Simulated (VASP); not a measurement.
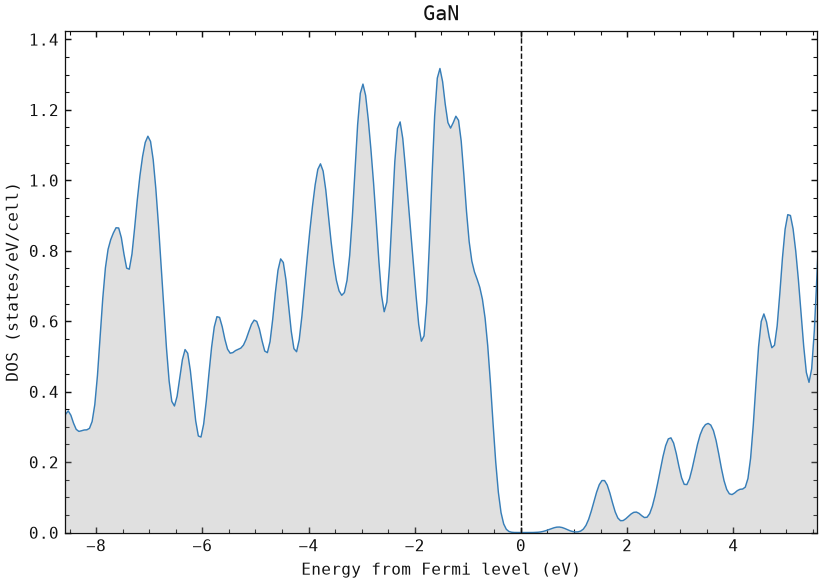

Density of states. Energies are counted from the Fermi level, put mid-gap where there is a gap. The curve is built from the levels of the k mesh with Gaussians 0.3 eV wide, which also blur the band edges.

The VASP input:

INCAR:
```
ENCUT = 520.000000
SIGMA = 0.010000
EDIFF = 1.00e-07
ALGO = Normal
METAGGA = R2SCAN
PREC = Accurate
IBRION = -1
ISIF = 2
ISMEAR = 0
NBANDS = 16
NELM = 120
NSW = 0
LASPH = .TRUE.
LCHARG = .FALSE.
LWAVE = .FALSE.
LREAL = .FALSE.
```

KPOINTS:
```
KPOINTS created by Atomic Simulation Environment
0
Gamma
10 10 10
0 0 0
```

POSCAR:
```
Ga N
 1.0000000000000000
     0.0000000000000000    2.1085152350000000    2.0745681397000002
     2.1085152350000000    0.0000000000000000    2.0745681397000002
     2.1085152350000000    2.1085152350000000    0.0000000000000000
 Ga  N
   1   1
Cartesian
  0.0000000000000000  0.0000000000000000  0.0000000000000000
  2.1085152350000000  2.1085152350000000  2.0745681397000006
```

Run as:
```bash
mpirun -np 1 vasp_std
```

System: GaN, space group I4/mmm (No. 139), 2 atoms in the cell, rocksalt type, uniaxial (z) strain −1.6%.

Level of theory: DFT, r2SCAN, plane waves, PAW, 10×10×10 k mesh, 520 eV cutoff, Gaussian smearing of 0.01 eV; code VASP 6.6.1.

Q: Metal or insulator, going by the density of states?

A: There is a gap; over the k points computed it is 1.16 eV (indirect; the smallest direct gap is 3.58 eV).

The cell is at 6 GPa in this functional.

Run time: the r2SCAN single point behind this (2 atoms in its input) took 45 s (wall time) on one MPI rank of Intel Xeon 6975P-C. The host was shared, so the time is rough.
